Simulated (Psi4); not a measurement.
# Geometry relaxation, with input and output: Si$_{2}$H$_{3}$OF (charge +1) (part 1 of 3)

System: Si$_{2}$H$_{3}$OF, charge +1, multiplicity 2.
Method: wB97X-D/def2-SVPD, UKS (Psi4 1.11).

The run did not end well. The geometry was optimised with wB97X-D/def2-SVPD.

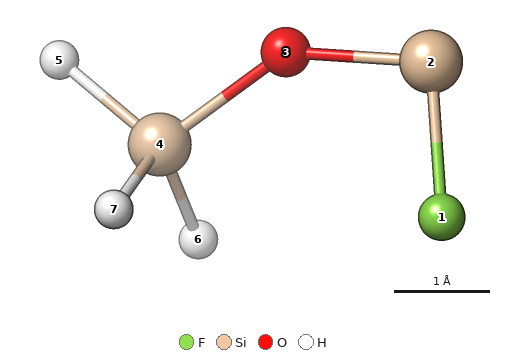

Fig. 1: The input geometry (ball-and-stick view, seen at a tilt; atoms are numbered from 1 in the order of the input). Bond lengths as drawn: F–Si 1.66 Å, H–Si 1.48 to 1.49 Å and O–Si 1.66 to 1.69 Å.

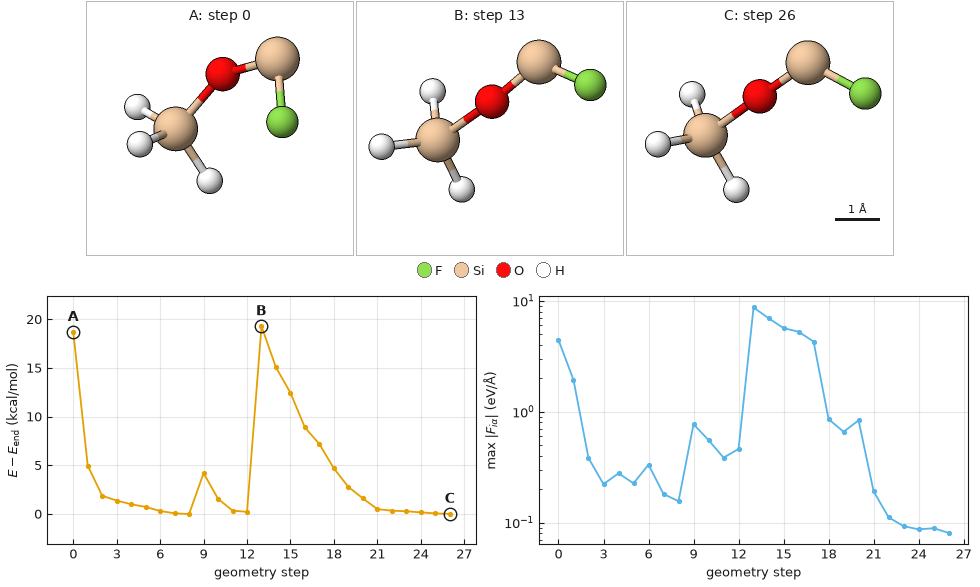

Fig. 2: Frames of the relaxation (ball-and-stick view, seen at a tilt) above the curves, on which the letters mark them (steps are counted from 0).

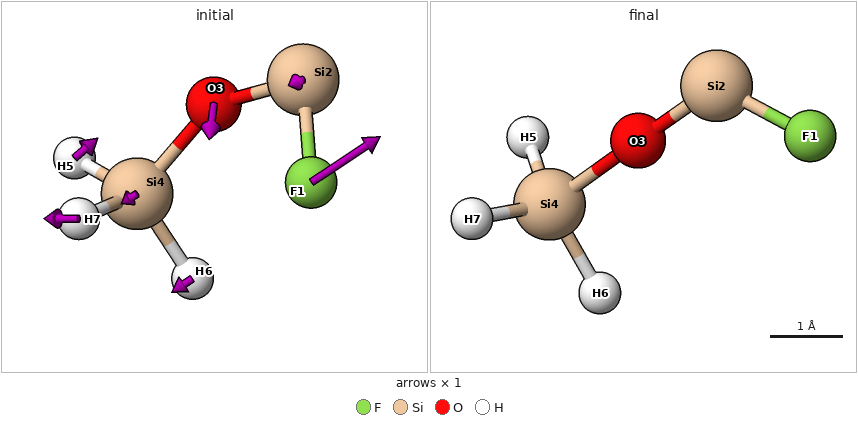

Fig. 3: Before (left) and after (right) the relaxation, at one scale (ball-and-stick view, seen at a tilt). The pink arrows give the displacements, at true length. The relaxation stopped without meeting its thresholds, so the last structure isn't shown to be converged. The energy falls by 18.7 kcal/mol in 26 geometry steps. Largest force component: 4.4 eV/Å at the start, 0.081 eV/Å at the end. The largest move after the best rigid fit is that of F1, 1.17 Å. By element the largest moves are F 1.17 Å, O 0.67 Å, H 0.59 Å, Si 0.30 Å. Among the contacts that change: Si2–O3 1.655 → 1.555 Å, O3–Si4 1.691 → 1.784 Å, F1–Si2 1.664 → 1.588 Å, Si4–H6 1.485 → 1.475 Å. Among the angles that change: Si2–O3–Si4 141.0° → 179.1°, F1–Si2–O3 100.7° → 123.0°, O3–Si4–H6 109.3° → 103.0°. (Atoms are counted from 1 in the order of the input.)

These pictures come from the run below.

### Input file (fh3osi2.in)
```
memory 1600 mb

molecule mol {
  1 2
  F      0.673458    -1.732474     1.617441
  Si    -0.424572    -2.190119     0.454202
  O     -0.589411    -0.773412    -0.385547
  Si    -0.024792     0.820074    -0.398964
  H     -0.681236     1.512914    -1.535537
  H     -0.384889     1.478155     0.883148
  H      1.449579     0.816076    -0.579976
  symmetry c1
}

set basis def2-SVPD
set reference uks
set geom_maxiter 50

e_tot, wfn = optimize("wb97x-d", return_wfn=True)
```

Launch command:
```bash
psi4 fh3osi2.in fh3osi2.out -n 1
```

### The program's output
```
Psi4 1.11 release

gradient() will perform analytic gradient computation.

   => Loading Basis Set <=

    Name: DEF2-SVPD
    Role: ORBITAL
    Keyword: BASIS

   => WB97X-D: Empirical Dispersion <=

    Chai and Head-Gordon Dispersion Correction

        s6 =       1.000000

         ---------------------------------------------------------
                                   SCF
                              UKS Reference
                        1 Threads,   1525 MiB Core
         ---------------------------------------------------------

  ==> Geometry <==

    Molecular point group: c1
    Full point group: C1

    Geometry (in Angstrom), charge = 1, multiplicity = 2:

       Center              X                  Y                   Z               Mass
    ------------   -----------------  -----------------  -----------------  -----------------
         F            0.767299231058    -0.883510901966     1.352832985612    18.998403162730
         SI          -0.330730768942    -1.341155901966     0.189593985612    27.976926534650
         O           -0.495569768942     0.075551098034    -0.650155014388    15.994914619570
         SI           0.069049231058     1.669037098034    -0.663572014388    27.976926534650
         H           -0.587394768942     2.361877098034    -1.800145014388     1.007825032230
         H           -0.291047768942     2.327118098034     0.618539985612     1.007825032230
         H            1.543420231058     1.665039098034    -0.844584014388     1.007825032230

  Running in c1 symmetry.

  Rotational constants: A =      0.35911  B =      0.08713  C =      0.07191 [cm^-1]
  Rotational constants: A =  10765.96253  B =   2612.14849  C =   2155.83353 [MHz]
  Nuclear repulsion =  208.851378037770360

  Charge       = 1
  Multiplicity = 2
  Electrons    = 47
  Nalpha       = 24
  Nbeta        = 23

  ==> Algorithm <==

  SCF Algorithm Type is DF.
  DIIS enabled.
  MOM disabled.
  Fractional occupation disabled.
  Guess Type is SAD.
  Energy threshold   = 1.00e-08
  Density threshold  = 1.00e-08
  Integral threshold = 1.00e-12

  ==> Primary Basis <==

  Basis Set: DEF2-SVPD
    Blend: DEF2-SVPD
    Number of shells: 50
    Number of basis functions: 118
    Number of Cartesian functions: 126
    Spherical Harmonics?: true
    Max angular momentum: 2

  ==> DFT Potential <==

   => LibXC <=

    Version 7.1.2

   => Composite Functional: WB97X-D <=

    wB97X-D Hyb-GGA Exchange-Correlation Functional

    Deriv               =              1
    GGA                 =           TRUE
    Meta                =          FALSE

    Exchange Hybrid     =           TRUE
    MP2 Hybrid          =          FALSE

   => Exchange-Correlation Functionals <=

    1.0000   wB97X-D range-separated functional

   => Exact (HF) Exchange <=

    0.7780            HF,LR [omega = 0.2000]
    0.2220               HF

   => LibXC Density Thresholds  <==

    XC_HYB_GGA_XC_WB97X_D:  1.00E-14

   => Molecular Quadrature <=

    Radial Scheme          =       TREUTLER
    Pruning Scheme         =           NONE
    Nuclear Scheme         =       TREUTLER

    Blocking Scheme        =         OCTREE
    BS radius alpha        =              1
    Pruning alpha          =              1
    Radial Points          =             75
    Spherical Points       =            302
    Total Points           =         152133
    Total Blocks           =           1205
    Max Points             =            256
    Max Functions          =            116
    Weights Tolerance      =       1.00E-15

   => Loading Basis Set <=

    Name: (DEF2-SVPD AUX)
    Role: JKFIT
    Keyword: DF_BASIS_SCF

  ==> Integral Setup <==

  DFHelper Memory: AOs need 0.147 GiB; user supplied 0.675 GiB.
  SCF_SUBTYPE=INCORE selected. In-core MEM_DF algorithm will be used.
  Using in-core AOs.

  ==> MemDFJK: Density-Fitted J/K Matrices <==

    J tasked:                   Yes
    K tasked:                   Yes
    wK tasked:                  Yes
    Omega:                2.000E-01
    Memory [MiB]:               691
    Algorithm:                 Core
    Schwarz Cutoff:           1E-12
    Mask sparsity (%):       1.2640
    Fitting Condition:        1E-10

   => Auxiliary Basis Set <=

  Basis Set: (DEF2-SVPD AUX)
    Blend: DEF2-UNIVERSAL-JKFIT
    Number of shells: 144
    Number of basis functions: 464
    Number of Cartesian functions: 556
    Spherical Harmonics?: true
    Max angular momentum: 4

  Cached 100.0% of DFT collocation blocks in 0.443 [GiB].

  Minimum eigenvalue in the overlap matrix is 2.8519286422E-04.
  Reciprocal condition number of the overlap matrix is 3.7217898282E-05.
    Using symmetric orthogonalization.

  ==> Pre-Iterations <==

  SCF Guess: Superposition of Atomic Densities via on-the-fly atomic UHF (no occupation information).

   -------------------------
    Irrep   Nso     Nmo
   -------------------------
     A        118     118
   -------------------------
    Total     118     118
   -------------------------

  ==> Iterations <==

                           Total Energy        Delta E     RMS |[F,P]|

   @DF-UKS iter SAD:  -754.66249752640226   -7.54662e+02   0.00000e+00
   @DF-UKS iter   1:  -755.00807181984078   -3.45574e-01   5.76616e-03 DIIS/ADIIS
   @DF-UKS iter   2:  -754.78371404233667    2.24358e-01   8.91906e-03 DIIS/ADIIS
   @DF-UKS iter   3:  -755.20878949711619   -4.25075e-01   5.72312e-04 DIIS/ADIIS
   @DF-UKS iter   4:  -755.20972204939721   -9.32552e-04   5.74945e-04 DIIS/ADIIS
   @DF-UKS iter   5:  -755.21135302722564   -1.63098e-03   5.87612e-05 DIIS
   @DF-UKS iter   6:  -755.21142703223916   -7.40050e-05   2.06542e-05 DIIS
   @DF-UKS iter   7:  -755.21144653615022   -1.95039e-05   1.08550e-05 DIIS
   @DF-UKS iter   8:  -755.21145655178407   -1.00156e-05   6.14685e-06 DIIS
   @DF-UKS iter   9:  -755.21146214548753   -5.59370e-06   3.53461e-06 DIIS
   @DF-UKS iter  10:  -755.21146458094415   -2.43546e-06   1.99665e-06 DIIS
   @DF-UKS iter  11:  -755.21146538286735   -8.01923e-07   9.37765e-07 DIIS
   @DF-UKS iter  12:  -755.21146555119458   -1.68327e-07   2.98913e-07 DIIS
   @DF-UKS iter  13:  -755.21146556360713   -1.24126e-08   1.21942e-07 DIIS
   @DF-UKS iter  14:  -755.21146556455994   -9.52809e-10   4.10668e-08 DIIS
   @DF-UKS iter  15:  -755.21146556463964   -7.96945e-11   9.12791e-09 DIIS
  Energy and wave function converged.

  ==> Post-Iterations <==

   Electrons on quadrature grid:
      Nalpha   =   24.0000144822 ; deviation = 1.448e-05
      Nbeta    =   23.0000149232 ; deviation = 1.492e-05
      Ntotal   =   47.0000294054 ; deviation = 2.941e-05

   @Spin Contamination Metric:   3.269016878E-03
   @S^2 Expected:                7.500000000E-01
   @S^2 Observed:                7.532690169E-01
   @S   Expected:                5.000000000E-01
   @S   Observed:                5.000000000E-01

    Orbital Energies [Eh]
    ---------------------

    Alpha Occupied:

       1A    -66.691711     2A    -66.476977     3A    -25.080289
       4A    -19.529222     5A     -5.803580     6A     -5.603318
       7A     -4.154320     8A     -4.151266     9A     -4.149444
      10A     -3.955360    11A     -3.949131    12A     -3.948964
      13A     -1.521068    14A     -1.333806    15A     -0.925508
      16A     -0.853504    17A     -0.789254    18A     -0.780092
      19A     -0.745976    20A     -0.712355    21A     -0.702020
      22A     -0.675034    23A     -0.586623    24A     -0.584340

    Alpha Virtual:

      25A     -0.274472    26A     -0.173693    27A     -0.131813
      28A     -0.075635    29A     -0.055556    30A     -0.033806
      31A     -0.032381    32A     -0.032045    33A      0.012842
      34A      0.018251    35A      0.022565    36A      0.024366
      37A      0.034209    38A      0.048262    39A      0.059286
      40A      0.059803    41A      0.076156    42A      0.078907
      43A      0.105658    44A      0.136444    45A      0.143885
      46A      0.156586    47A      0.164425    48A      0.178048
      49A      0.185912    50A      0.194686    51A      0.202625
      52A      0.227362    53A      0.238245    54A      0.244105
      55A      0.267293    56A      0.276881    57A      0.285556
      58A      0.286977    59A      0.307221    60A      0.318330
      61A      0.323134    62A      0.341770    63A      0.353630
      64A      0.368716    65A      0.389994    66A      0.417778
      67A      0.426691    68A      0.454304    69A      0.463557
      70A      0.473030    71A      0.509330    72A      0.527799
      73A      0.559905    74A      0.569490    75A      0.582415
      76A      0.604981    77A      0.621001    78A      0.658897
      79A      0.671591    80A      0.720325    81A      0.747994
      82A      0.766828    83A      0.773142    84A      0.798346
      85A      0.811286    86A      0.849697    87A      0.871051
      88A      0.955256    89A      1.018799    90A      1.022801
      91A      1.060809    92A      1.126543    93A      1.233085
      94A      1.283299    95A      1.390284    96A      1.529027
      97A      1.575424    98A      1.599620    99A      1.653494
     100A      1.696459   101A      1.737795   102A      1.801482
     103A      1.830065   104A      1.848575   105A      1.944429
     106A      1.981531   107A      2.194580   108A      2.217478
     109A      2.658776   110A      2.675102   111A      2.700267
     112A      2.874127   113A      2.953338   114A      3.170290
     115A      3.186068   116A      3.189762   117A      3.263366
     118A      3.331770

    Beta Occupied:

       1A    -66.687197     2A    -66.476869     3A    -25.076257
       4A    -19.526425     5A     -5.798019     6A     -5.603208
       7A     -4.150244     8A     -4.146538     9A     -4.142450
      10A     -3.954901    11A     -3.949070    12A     -3.948914
      13A     -1.510135    14A     -1.325736    15A     -0.904262
      16A     -0.833766    17A     -0.776941    18A     -0.775674
      19A     -0.733163    20A     -0.710638    21A     -0.695729
      22A     -0.585904    23A     -0.583180

    Beta Virtual:

      24A     -0.406418    25A     -0.244403    26A     -0.145042
      27A     -0.119078    28A     -0.059542    29A     -0.051439
      30A     -0.031406    31A     -0.031271    32A     -0.027316
      33A      0.017360    34A      0.021630    35A      0.027693
      36A      0.028187    37A      0.035348    38A      0.052793
      39A      0.059531    40A      0.070548    41A      0.078564
      42A      0.091471    43A      0.108713    44A      0.142504
      45A      0.145394    46A      0.158282    47A      0.169963
      48A      0.179314    49A      0.190683    50A      0.199242
      51A      0.203329    52A      0.233156    53A      0.239030
      54A      0.244243    55A      0.268452    56A      0.282910
      57A      0.290295    58A      0.293383    59A      0.313616
      60A      0.326633    61A      0.328296    62A      0.346735
      63A      0.361402    64A      0.372683    65A      0.391801
      66A      0.423403    67A      0.441469    68A      0.456700
      69A      0.469986    70A      0.492410    71A      0.510823
      72A      0.531246    73A      0.561946    74A      0.570065
      75A      0.586313    76A      0.621225    77A      0.623506
      78A      0.665603    79A      0.672983    80A      0.731404
      81A      0.760381    82A      0.772463    83A      0.775173
      84A      0.802164    85A      0.817785    86A      0.854983
      87A      0.875659    88A      0.959419    89A      1.019731
      90A      1.023959    91A      1.062273    92A      1.128160
      93A      1.237075    94A      1.287052    95A      1.395391
      96A      1.529301    97A      1.578940    98A      1.603028
      99A      1.653865   100A      1.700543   101A      1.738924
     102A      1.804243   103A      1.830604   104A      1.849477
     105A      1.952246   106A      1.982800   107A      2.194838
     108A      2.217960   109A      2.666082   110A      2.676442
     111A      2.702100   112A      2.881964   113A      2.962743
     114A      3.178903   115A      3.189048   116A      3.199118
     117A      3.267572   118A      3.343004

    Final Occupation by Irrep:
              A
    DOCC [    23 ]
    SOCC [     1 ]
    NA   [    24 ]
    NB   [    23 ]

  @DF-UKS Final Energy:  -755.21146556463964

   => Energetics <=
```

Time and hardware: the Psi4 run behind this (7 atoms in its input) lasted 11 min of wall time on one thread of Intel Xeon Platinum 8259CL (Skylake/Cascade Lake). The host was shared with other jobs.
